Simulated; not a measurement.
# How long are the bonds of In₀.₃₈₉Ga₀.₆₁₁N?

A wurtzite-type alloy, In₀.₃₈₉Ga₀.₆₁₁N, in a cell of 72 atoms. A PBE calculation by the program (a plane-wave cutoff of 420 eV and 2 × 2 × 1 k-points). The mixed sites were filled at random, and cell and atoms were relaxed.

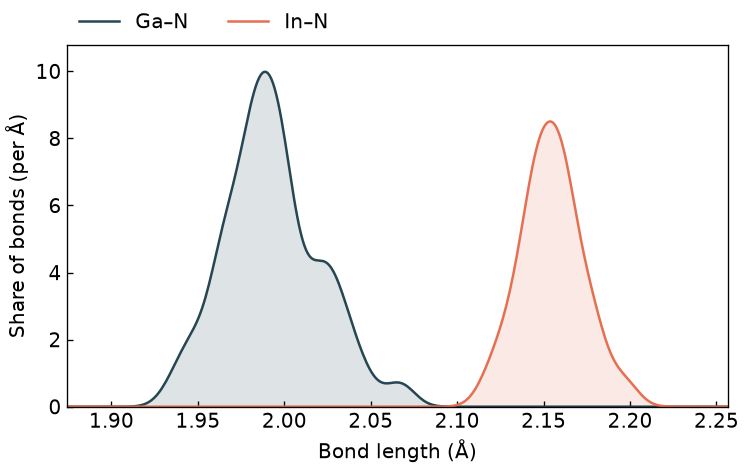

Ga–N bonds average 1.993 Å and In–N bonds 2.155 Å. That is a difference of 0.16 Å between atoms that share one kind of site, so the atoms round them have to move. The mean over all bonds is 2.056 Å, though only 1 % of them come within 0.01 Å of it. The curves are smoothed by 0.008 Å.

Measured cost: 5.1 min on 4 threads of Arm Neoverse V2, shared host (cell relaxation, PBE, In7Ga11N18, 72 atoms, k-mesh 2×2×1, cutoff 420 eV).
